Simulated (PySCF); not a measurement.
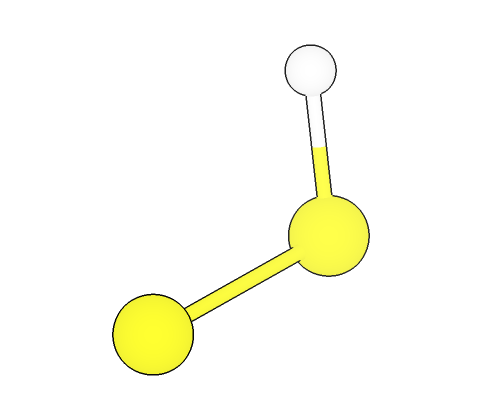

A ball-and-stick model of a molecule. Colours: sulfur yellow, hydrogen white.

The species is neutral and a spin doublet. The geometry was computed by an optimisation with PBE0/def2-TZVP.

> Count the atoms of each element.

HS2, 3 atoms: 1 hydrogen and 2 sulfur.

> How many bonds of each kind are drawn?

1 S–S, 1 S–H.

> Write the SMILES.

[S]S

More results for the same structure follow; atom numbers are the same in all pictures, views and colours differ.

**Spin distribution**

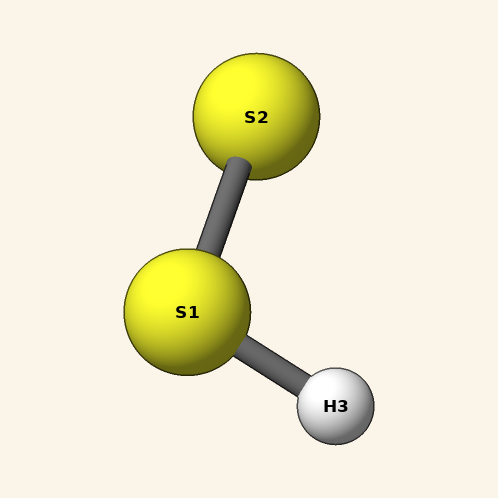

The questions are on Mulliken spin populations. Method: UKS-based PBE0, S def2-TZVP, H def2-TZVP; non-relativistic; density fitting (PySCF 2.14.0).

List the Mulliken spin populations.

| atom | value (e) |
| --- | --- |
| S1 | 0.31 |
| S2 | 0.70 |
| H3 | −0.01 |

**Dipole moment**

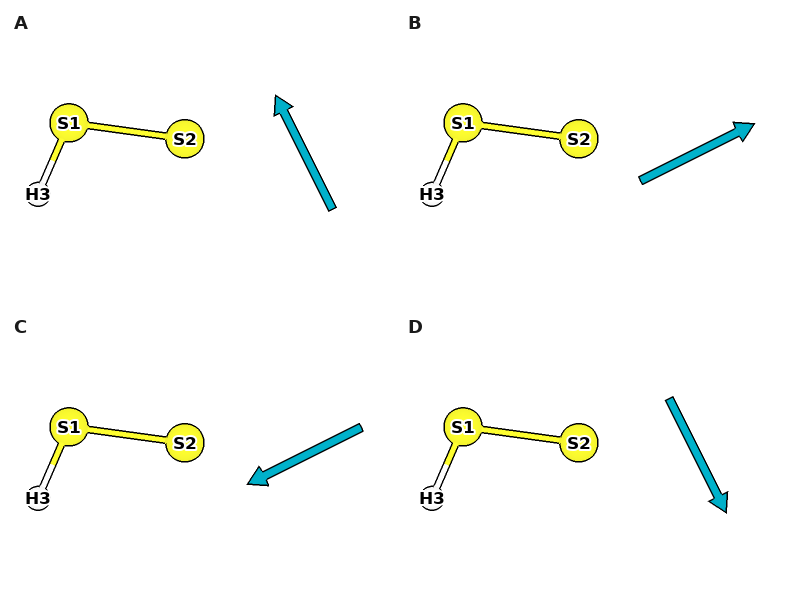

The same molecule four times, each with an arrow. Properties computed with UKS-based PBE0, S def2-TZVP, H def2-TZVP; non-relativistic; density fitting (PySCF 2.14.0).

> Which arrow points along the dipole moment, from the negative to the positive end?

C. The dipole moment is 1.60 D; it points from the side of S2 to the side of H3 (the outermost atoms at the two ends).

**Vibrations**

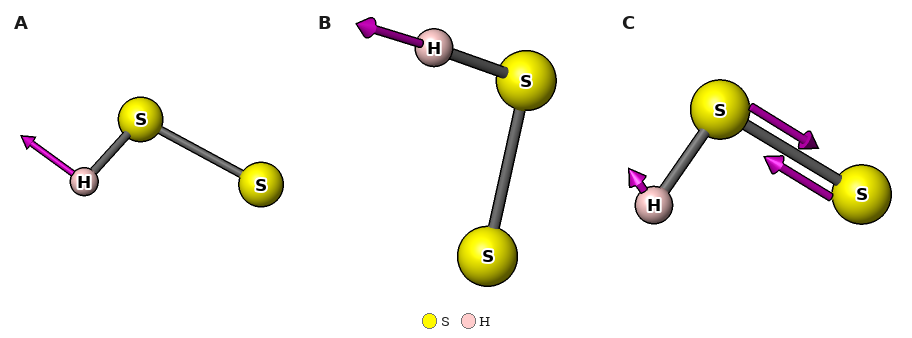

3 normal modes of one molecule or complex, as arrows. Harmonic vibrations computed with UKS-based PBE0, S def2-TZVP, H def2-TZVP; non-relativistic; density fitting (PySCF 2.14.0) at a stationary point of the same level.

> Match the panels to the wavenumbers 619 cm⁻¹, 923 cm⁻¹, 2584 cm⁻¹.

A: 923 cm⁻¹, H–S–S bending
B: 2584 cm⁻¹, S–H stretching
C: 619 cm⁻¹, S–S stretching

Mulliken values depend strongly on the basis set.

The PySCF run behind this (3 atoms in its input) took 24 s of wall time on 2 threads of Arm Neoverse V1. The host was shared, so the time is rough.
